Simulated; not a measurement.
# SiNi (Pnma): phonon-mediated transition temperature

Aim: the phonon-mediated transition temperature of SiNi (Pnma) at ambient pressure, over a range of μ*. The cell shown first is a relaxed one, from steps not shown here.

Main program and level: unnamed code; DFT PBE, scalar-relativistic, plane waves, PAW; PAW set soft_1.

**1. The cell after earlier relaxation steps**

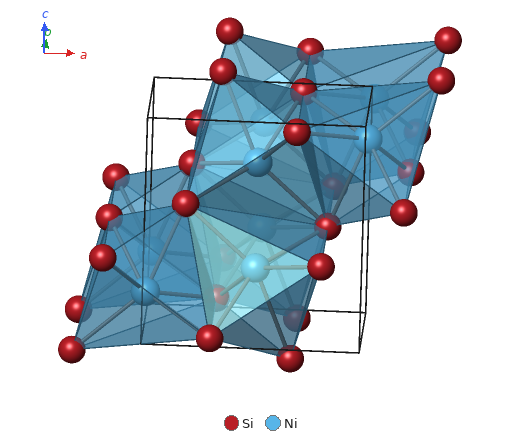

The cell as given, slightly off an axis (silicon red, nickel blue). 1×2×1 cells are drawn. Some periodic images of atoms are drawn too.

**2. Coupling and resistivity: q 2×2×2, k 4×6×4, scattering 8×12×8**

The run that gives the couplings also evaluates McMillan's and Allen and Dynes's formulas and, where asked, the Eliashberg equations, over a range of μ*.

File input.yaml:

```yaml
crystal:
  lattice:
    - [5.2042518778, 0.0, 0.0]
    - [0.0, 3.3368927217, 0.0]
    - [0.0, 0.0, 5.629833266]
  atoms:
    - { symbol: Si, position: [0.3204822934, 0.75, 0.0820574713] }
    - { symbol: Si, position: [0.1795177066, 0.25, 0.5820574713] }
    - { symbol: Si, position: [0.8204822934, 0.75, 0.4179425287] }
    - { symbol: Si, position: [0.6795177066, 0.25, 0.9179425287] }
    - { symbol: Ni, position: [0.0077509071, 0.25, 0.188254958] }
    - { symbol: Ni, position: [0.4922490929, 0.75, 0.688254958] }
    - { symbol: Ni, position: [0.5077509071, 0.25, 0.311745042] }
    - { symbol: Ni, position: [0.9922490929, 0.75, 0.811745042] }
kpoints:
  mp_grid: { grid: [4, 6, 4] }
hamiltonian:
  xc: pbe
  pseudopotentials: { kind: paw, paw: { folder: soft_1 } }
scf:
  occupations: { method: methfessel_paxton, width: 0.2 }
output:
  eigenvalues: true
phonons:
  method: dfpt
  qmesh: [2, 2, 2]
  temperatures: { t_max: 1000, t_step: 50 }
  qpath:
    path:
      - [[0.0, 0.0, 0.0], [0.5, 0.0, 0.0], [0.5, 0.5, 0.0], [0.0, 0.5, 0.0], [0.0, 0.0, 0.0], [0.0, 0.0, 0.5], [0.5, 0.0, 0.5], [0.5, 0.5, 0.5], [0.0, 0.5, 0.5], [0.0, 0.0, 0.5]]
      - [[0.5, 0.0, 0.0], [0.5, 0.0, 0.5]]
    npoints: 6
  electrical_resistivity:
    mesh: [8, 12, 8]
    temperatures: [20.0, 50.0, 80.0, 100.0, 150.0, 200.0, 273.0, 300.0, 400.0, 500.0, 600.0, 800.0]
  superconductivity: { mesh: [8, 12, 8] }
```

Command:

```
$ dft run input.yaml --threads 16 --pin off --max-ram 92160MiB --backend cuda --events-out ev --progress --plain --runs-dir out --max-vram 78GiB
```

Numbers of over 12 decimals in the logs are rounded to 6 here.

What it wrote:

```text
Warning: phonons: the dynamical matrix that this run interpolates holds no multipole term above the dipole-dipole one, and a site of this crystal is no centre of inversion, so its interpolated transverse optical and acoustic branches and sound speeds can stay off near Gamma, and the density of states and the thermodynamics with them. What a run solves at a wave vector of phonons.qpoints, Gamma apart, where the deck admits one, is free of this, and under fd what a larger phonons.supercell samples
Engine: dft, aarch64-unknown-linux-gnu
Pseudopotentials: kind: paw
Pseudopotential: Si, paw, valence charge 4, recommended cutoff 420 eV (normal), soft_1/Si.paw
Pseudopotential: Ni, paw, valence charge 18, recommended cutoff 420 eV (normal), soft_1/Ni.paw
Functional definition: PBE
  parameter kappa = 0.804
  parameter beta = 0.066725
  exchange = pbe_x(kappa = kappa, mu = beta*pi^2/3)
  correlation = pbe_c(beta = beta)
concurrent solve slots: 12 of 16 are kept, ahead of what memory takes: no pass of the eigensolver takes more rounds on 12
[...]
Crystal: 8 atoms, lattice volume = 97.768 Å³
Basis set: ecut = 420 eV, 1905 PW (Γ), exchange–correlation on 72×48×80 points (8 copies of the dense FFT grid, shifted against one another)
Bands: 53, of which v1, the nominal top of the filled ones, is band 44 counted from 1 (43 counted from 0)
Symmetry: 8 space group operations
k-points: 36 of 96
Non-local potential: Si, projectors of the file, l = 0: 2, l = 1: 2, l = 2: 1
Non-local potential: Ni, projectors of the file, l = 0: 3, l = 1: 2, l = 2: 3, l = 3: 1
PAW form: soft (Blöchl's): semilocal exchange-correlation on the pseudo side does not see the compensation charge
PAW one-centre angular grid: Si, 110 points (default); XC on 64 Gauss nodes
PAW one-centre angular grid: Ni, 590 points (default); XC on 64 Gauss nodes
Initial density: superposition of atomic densities (chi_scale 0.1, normalization cell, long waves kept (reshape's long-wave potential 0.00 eV rms))
Initial wavefunctions: pseudopotential atomic-orbital guess
[...]
Functional: x = pbe(κ = 0.804, μ = 0.219515), c = pbe(β = 0.066725)
SCF iter   1: F=—  HF=-25908.029971 eV  |F-HF|=—  |Δ(HF+E_count)|=         —  Δρ=9.64e-2  dr2=9.58e0  ethr=3.10e-3  ⟨swp⟩=7.2  Hψ=7431  notcnv=0
preconditioner: auto → Resta (q_TF=auto, 2.681 Å⁻¹)  ε∞=15.2  [insulator: Δε(μ)=0.144 eV  Ē_g=7.451 eV  σ=0.200 eV  W_gap=0.51  n_scr=38 (ndim 8)  ℏωp=28.1 eV  f_vac=0.000  D(μ)=0.89/eV (n_scr^D=4)  ε∞_Penn≈15.2]
SCF iter   2: F=—  HF=-25906.768354 eV  |F-HF|=—  |Δ(HF+E_count)|=    1.26e0  S|Δr|=    0.00e0  Δρ=3.39e-2  dr2=1.84e0  ethr=3.10e-3  ⟨swp⟩=2.2  Hψ=2933  notcnv=0  defer=92
preconditioner: auto → Kerker (q_TF=auto, 2.681 Å⁻¹)  [metal: Δε(μ)=0.025 eV  Ē_g=7.204 eV  σ=0.200 eV  W_gap=0.11  n_scr=38 (ndim 8)  ℏωp=28.1 eV  f_vac=0.000  D(μ)=1.36/eV (n_scr^D=4)]
SCF iter   3: F=—  HF=-25906.290409 eV  |F-HF|=—  |Δ(HF+E_count)|=   4.78e-1  S|Δr|=    0.00e0  Δρ=1.75e-2  dr2=4.23e-1  ethr=2.09e-3  ⟨swp⟩=2.8  Hψ=2833  notcnv=0  defer=92
[...]
SCF iter  12: F=-25906.213489 eV  HF=-25906.213489 eV  |F-HF|=3.64e-12  |Δ(HF+E_count)|=  1.09e-11  S|Δr|=    0.00e0  Δρ=7.20e-8  dr2=4.82e-12  ethr=1.00e-12  ⟨swp⟩=11.0  Hψ=10506  notcnv=0
SCF 1 converged in 12 iterations: F = -25906.213489 eV  dr2 = 4.82e-12
  greatest PAW one-centre occupation: 1.000 electrons in one spin orbital (limit 2), on the Ni atom at site 6 (counted from 0), in its partial waves of l = 1
concurrent solve slots: 12 of 16 are kept, ahead of what memory takes: no pass of the eigensolver takes more rounds on 12
[...]
iter 1 solved again at ethr=9.74e-7 eV; its pass at ethr=3.10e-3 eV (dr2=8.57e-4 eV) is discarded
SCF iter   1: F=—  HF=-25906.211134 eV  |F-HF|=—  |Δ(HF+E_count)|=         —  Δρ=1.36e-6  dr2=2.15e-9  ethr=9.74e-7  ⟨swp⟩=2.9  Hψ=11689  notcnv=0
eigensolver tolerance schedule: the retry pair's looser diagonalisation over-reported the residual by 398052.36 of it (diagonalisation noise at an unbounded share of the residual, at the tolerance the schedule requests for it); recorded, not acted on — ethr = c·dr2/N_el stays at c = 1.0e-1
[...]
SCF 2 converged in 7 iterations: F = -25906.213489 eV  dr2 = 3.57e-12
[...]
SCF 3 converged in 12 iterations: F = -25906.213489 eV  dr2 = 4.89e-12
[...]
SCF converged after 12 iterations
[...]
mean free path at 80 K (of a tensor a third of its trace): 175 nm by what each carries, 141 by the Fermi surface alone
  Hall coefficient in a weak field at 80 K (a third of the trace): -1.409e-10 m³/C (as a tensor it moves by 3.9 % between the two finest meshes); by each state's relaxation time: -1.311e-10 m³/C; by a constant relaxation time: -3.970e-11 m³/C
  mean free path at 100 K (of a tensor a third of its trace): 93.2 nm by what each carries, 79.1 by the Fermi surface alone
  Hall coefficient in a weak field at 100 K (a third of the trace): -1.261e-10 m³/C (as a tensor it moves by 4.4 % between the two finest meshes); by each state's relaxation time: -1.180e-10 m³/C; by a constant relaxation time: -3.991e-11 m³/C
  mean free path at 150 K (of a tensor a third of its trace): 38.6 nm by what each carries, 35.3 by the Fermi surface alone
  Hall coefficient in a weak field at 150 K (a third of the trace): -1.071e-10 m³/C (as a tensor it moves by 5.1 % between the two finest meshes); by each state's relaxation time: -1.015e-10 m³/C; by a constant relaxation time: -4.044e-11 m³/C
  mean free path at 200 K (of a tensor a third of its trace): 24.1 nm by what each carries, 22.6 by the Fermi surface alone
  Hall coefficient in a weak field at 200 K (a third of the trace): -1.003e-10 m³/C (as a tensor it moves by 5.1 % between the two finest meshes); by each state's relaxation time: -9.473e-11 m³/C; by a constant relaxation time: -4.077e-11 m³/C
  mean free path at 273 K (of a tensor a third of its trace): 15.8 nm by what each carries, 15.0 by the Fermi surface alone
  Hall coefficient in a weak field at 273 K (a third of the trace): -9.662e-11 m³/C (as a tensor it moves by 5.0 % between the two finest meshes); by each state's relaxation time: -9.066e-11 m³/C; by a constant relaxation time: -4.092e-11 m³/C
  mean free path at 300 K (of a tensor a third of its trace): 14.0 nm by what each carries, 13.3 by the Fermi surface alone
  Hall coefficient in a weak field at 300 K (a third of the trace): -9.591e-11 m³/C (as a tensor it moves by 5.0 % between the two finest meshes); by each state's relaxation time: -8.986e-11 m³/C; by a constant relaxation time: -4.091e-11 m³/C
  mean free path at 400 K (of a tensor a third of its trace): 10.0 nm by what each carries, 9.56 by the Fermi surface alone
  Hall coefficient in a weak field at 400 K (a third of the trace): -9.434e-11 m³/C (as a tensor it moves by 5.3 % between the two finest meshes); by each state's relaxation time: -8.811e-11 m³/C; by a constant relaxation time: -4.068e-11 m³/C
  mean free path at 500 K (of a tensor a third of its trace): 7.82 nm by what each carries, 7.48 by the Fermi surface alone
  Hall coefficient in a weak field at 500 K (a third of the trace): -9.341e-11 m³/C (as a tensor it moves by 5.6 % between the two finest meshes); by each state's relaxation time: -8.711e-11 m³/C; by a constant relaxation time: -4.027e-11 m³/C
  mean free path at 600 K (of a tensor a third of its trace): 6.42 nm by what each carries, 6.15 by the Fermi surface alone
  Hall coefficient in a weak field at 600 K (a third of the trace): -9.270e-11 m³/C (as a tensor it moves by 6.0 % between the two finest meshes); by each state's relaxation time: -8.637e-11 m³/C; by a constant relaxation time: -3.974e-11 m³/C
  mean free path at 800 K (of a tensor a third of its trace): 4.72 nm by what each carries, 4.54 by the Fermi surface alone
  Hall coefficient in a weak field at 800 K (a third of the trace): -9.144e-11 m³/C (as a tensor it moves by 6.6 % between the two finest meshes); by each state's relaxation time: -8.510e-11 m³/C; by a constant relaxation time: -3.842e-11 m³/C
  the resistivity times a path that all electrons share, by the Fermi surface of the deck's mesh alone (a third of the trace): 1.288e-15 Ω·m²
  not converged in the mesh (λ; λ_tr; the resistivity at 20 K by 30.62 %; the resistivity at 50 K by 19.42 %; the resistivity at 80 K by 17.47 %; the resistivity at 100 K by 16.72 %; the resistivity at 150 K by 16.43 %; the resistivity at 200 K by 16.69 %; the resistivity at 273 K by 16.98 %; the resistivity at 300 K by 17.08 %; the resistivity at 400 K by 17.39 %; the resistivity at 500 K by 17.72 %; the resistivity [...]
  vibrations of 8 cells: unjudged by the run; compare a larger repeat
  the changes of the potential over all sites missed a rigid shift's by 0.00 % (the site terms' by 0.00 %)
  between the force constants' wavevectors the phonons are obtained by Fourier interpolation alone: along a vector of fewer than three repeats the shortest translation of the supercell is 6.674 Å, and under 7.500 Å the phonon self-energy is left out by default: enlarge phonons.supercell (under dfpt, phonons.qmesh)
--- Superconductivity: potentials and phonons of a 2×2×2 supercell ---
           mesh         λ    ħω_log (meV)  μ* declared at (meV)
         8×12×8    0.2213          24.010               28.458
          4×6×4    0.1921          24.335               28.723
  λ by the species' shares of the modes' patterns: Si 0.0831, Ni 0.1382
  with the Fermi level up to 49.5 meV (the hardest mode) off, states and modes as they are: density of states 1.0573 to 1.0733 /eV of one spin and cell, λ 0.2166 to 0.2243
  transition temperature on the deck's mesh (K), isotropic and anisotropic, restricted to the Fermi surface (FSR) and over the full bandwidth (FBW), and the last with the density of states resolved in a narrower window:
        μ*   McMillan   Allen–Dynes      iso. FSR      iso. FBW    aniso. FSR    aniso. FBW  narrow window
      0.08      0.014         0.014    none_found    none_found    none_found    none_found     none_found
      0.10      0.002         0.002    none_found    none_found    none_found    none_found     none_found
      0.12      0.000         0.000    none_found    none_found    none_found    none_found     none_found
      0.13      0.000         0.000    none_found    none_found    none_found    none_found     none_found
      0.14      0.000         0.000    none_found    none_found    none_found    none_found     none_found
      0.16      0.000         0.000    none_found    none_found    none_found    none_found     none_found
      0.20          -             -    none_found    none_found    none_found    none_found     none_found
  none_found: no transition down to 0.1 K
  isotope coefficients −∂ln Tc/∂ln M under μ* = 0.13, the force constants as they are, of the isotropic transitions restricted to the Fermi surface and over the full bandwidth: Si - and -, Ni - and -
  not converged in the mesh (λ): between neighbouring meshes, the two finest first, λ moves by 13.17 % and the anisotropic transition temperature over the full bandwidth at μ* = 0.13 by nothing (neither mesh has one); converged means that the two finest part by at most 2.00 % and 5.00 %
  vibrations of 8 cells: unjudged by the run; compare a larger repeat
  the changes of the potential over all sites missed a rigid shift's by 0.00 % (the site terms' by 0.00 %)
  between the force constants' wavevectors the phonons are obtained by Fourier interpolation alone: along a vector of fewer than three repeats the shortest translation of the supercell is 6.674 Å, and under 7.500 Å the phonon self-energy is left out by default: enlarge phonons.supercell (under dfpt, phonons.qmesh)
```

Wall time 72 s (1 × NVIDIA GB200 with 16 threads of Arm Neoverse V2, shared host); peak memory 3 GiB; 14 min of CPU time.

Reading the cycles: dr2 is the Hartree energy of the density residual (eV), the measure of convergence; HF is the Harris–Foulkes estimate of the energy, which meets the free energy F at convergence.

This run has no spin polarisation, although Ni can carry a moment.

Numbers from this step:

```yaml
volume_per_atom: 12.22 Å³/atom
metallic_on_mesh: yes
gap_on_the_k_mesh: 0 eV
zero_point_energy: 0.3760 eV/cell
share_of_imaginary_modes_in_the_plain_interpolation_between_solved_wavevectors: 0
highest_frequency_solved_or_plainly_interpolated: 399.2 cm⁻¹
debye_temperature_second_moment: 498 K
resistivity_at_300_k: 9.595 μΩ cm, mean of the axes
coupling_constant_lambda: 0.2213
density_of_states_at_the_fermi_level: 1.069 states/eV a spin and cell
log_mean_phonon_energy_omega_log: 24.01 meV
transport_coupling_constant_lambda_tr: 0.2795, 0.2726, 0.2144 (xx, yy, zz)
drude_plasma_energy: 5.749, 5.536, 4.61 eV (xx, yy, zz)
resistivity_times_mean_free_path: 10.59, 12.37, 15.69 × 10⁻¹⁶ Ω m² (xx, yy, zz)
second_moment_phonon_energy_omega: 28.46 meV
```

An empty cell: under 1 mK by a formula, or no transition down to the floor of the Eliashberg search. Transition temperatures:

```
  μ*  McMillan Tc (K)  Allen–Dynes Tc (K)
0.08           0.0136              0.0137
 0.1          0.00173             0.00174
0.12                -                   -
0.13                -                   -
0.14                -                   -
0.16                -                   -
 0.2                -                   -
```

**3. Electron–phonon run: q 2×3×2, k 6×9×6, scattering 8×12×8**

The next rung changes the q mesh, which sets the reach of the force constants and couplings; the k mesh of the density and its response; the phonon self-energy between the q points, now taken in.

Edit input.yaml of step 2 so:

```diff
@@ -15,3 +15,3 @@
 kpoints:
-  mp_grid: { grid: [4, 6, 4] }
+  mp_grid: { grid: [6, 9, 6] }
 hamiltonian:
@@ -25,3 +25,3 @@
   method: dfpt
-  qmesh: [2, 2, 2]
+  qmesh: [2, 3, 2]
   temperatures: { t_max: 1000, t_step: 50 }
```

What it wrote:

```text
[...]
Crystal: 8 atoms, lattice volume = 97.768 Å³
Basis set: ecut = 420 eV, 1905 PW (Γ), exchange–correlation on 72×48×80 points (8 copies of the dense FFT grid, shifted against one another)
Bands: 53, of which v1, the nominal top of the filled ones, is band 44 counted from 1 (43 counted from 0)
Symmetry: 8 space group operations
k-points: 80 of 324
[...]
SCF iter   1: F=—  HF=-25907.962076 eV  |F-HF|=—  |Δ(HF+E_count)|=         —  Δρ=9.53e-2  dr2=9.42e0  ethr=3.10e-3  ⟨swp⟩=7.8  Hψ=16862  notcnv=0
[...]
SCF iter   2: F=—  HF=-25906.768920 eV  |F-HF|=—  |Δ(HF+E_count)|=    1.19e0  S|Δr|=    0.00e0  Δρ=3.56e-2  dr2=2.04e0  ethr=3.10e-3  ⟨swp⟩=2.2  Hψ=6677  notcnv=0  defer=80
[...]
SCF iter  12: F=-25906.167403 eV  HF=-25906.167403 eV  |F-HF|=1.09e-11  |Δ(HF+E_count)|=  3.64e-12  S|Δr|=    0.00e0  Δρ=7.63e-8  dr2=3.96e-12  ethr=1.00e-12  ⟨swp⟩=12.1  Hψ=22100  notcnv=0
SCF 1 converged in 12 iterations: F = -25906.167403 eV  dr2 = 3.96e-12
[...]
SCF iter   2: F=—  HF=-25906.167403 eV  |F-HF|=—  |Δ(HF+E_count)|=   1.72e-3  S|Δr|=    0.00e0  Δρ=4.07e-6  dr2=9.62e-9  ethr=2.12e-11  ⟨swp⟩=3.3  Hψ=11155  notcnv=0
[...]
SCF iter   9: F=-25906.167403 eV  HF=-25906.167403 eV  |F-HF|=3.64e-12  |Δ(HF+E_count)|=  7.28e-12  S|Δr|=    0.00e0  Δρ=9.18e-8  dr2=5.84e-12  ethr=1.00e-12  ⟨swp⟩=1.5  Hψ=9980  notcnv=0
SCF 2 converged in 9 iterations: F = -25906.167403 eV  dr2 = 5.84e-12
[...]
SCF 3 converged in 12 iterations: F = -25906.167403 eV  dr2 = 3.97e-12
[...]
SCF converged after 12 iterations
[...]
vibrations of 12 cells: unjudged by the run; compare a larger repeat
[...]
at the force constants' own smearing the fine mesh and the k-points of their solves give squared frequencies that differ by 3.6 % of the larger at the most, at (0, 0.3333, 0)
--- Superconductivity: potentials and phonons of a 2×3×2 supercell ---
           mesh         λ    ħω_log (meV)  μ* declared at (meV)
         8×12×8    0.2360          21.962               27.119
          4×6×4    0.2033          22.335               27.452
  λ by the species' shares of the modes' patterns: Si 0.0865, Ni 0.1495
[...]
0.08      0.029         0.029    none_found    none_found         0.103         0.103          0.103
      0.10      0.005         0.005    none_found    none_found    none_found    none_found     none_found
      0.12      0.000         0.000    none_found    none_found    none_found    none_found     none_found
      0.13      0.000         0.000    none_found    none_found    none_found    none_found     none_found
      0.14      0.000         0.000    none_found    none_found    none_found    none_found     none_found
      0.16      0.000         0.000    none_found    none_found    none_found    none_found     none_found
      0.20      0.000         0.000    none_found    none_found    none_found    none_found     none_found
  none_found: no transition down to 0.1 K
[...]
vibrations of 12 cells: unjudged by the run; compare a larger repeat
[...]
```

Elapsed: 2.2 min, on 1 × NVIDIA GB200 with 16 threads; peak memory 6.7 GiB; 17 min of CPU time.

This step gave:

```
zero-point energy                                 : 0.3727 eV/cell
highest frequency, solved or plainly interpolated : 396.2 cm⁻¹
Debye temperature (second moment)                 : 495 K
resistivity at 300 K                              : 10.31 μΩ cm, mean of the axes
coupling constant λ                               : 0.236
density of states at the Fermi level              : 1.065 states/eV a spin and cell
log mean phonon energy ħω_log                     : 21.96 meV
transport coupling constant λ_tr                  : 0.2971, 0.3043, 0.229 (xx, yy, zz)
Drude plasma energy                               : 5.76, 5.531, 4.595 eV (xx, yy, zz)
resistivity times mean free path                  : 10.59, 12.38, 15.8 × 10⁻¹⁶ Ω m² (xx, yy, zz)
second-moment phonon energy ħω₂                   : 27.12 meV
```

An empty cell: under 1 mK by a formula, or no transition down to the floor of the Eliashberg search. Transition temperatures:

| μ* | McMillan Tc (K) | Allen–Dynes Tc (K) | anisotropic Fermi-surface Tc (K) | anisotropic full bandwidth Tc (K) | anisotropic narrow window Tc (K) |
| --- | --- | --- | --- | --- | --- |
| 0.08 | 0.0287 | 0.0289 | 0.103 | 0.103 | 0.103 |
| 0.1 | 0.00533 | 0.00537 | - | - | - |
| 0.12 | - | - | - | - | - |
| 0.13 | - | - | - | - | - |
| 0.14 | - | - | - | - | - |
| 0.16 | - | - | - | - | - |
| 0.2 | - | - | - | - | - |

Between step 2 and this run (k-mesh 6×9×6 and q mesh 2×3×2) the value for the log mean phonon energy ħω_log moves from 24.0 meV to 22.0 meV (-9 %).

[end of part 1 of 2]

[Logs are printed without paths, hosts, clocks, repeated set-up lines and the standing remarks that a program may print on its own settings, such as how far it seeks lower states.]

[Hosts, paths, dates, database ids (printed as entryN), source tags and the programs' standing remarks are cut or masked in the printed files.]
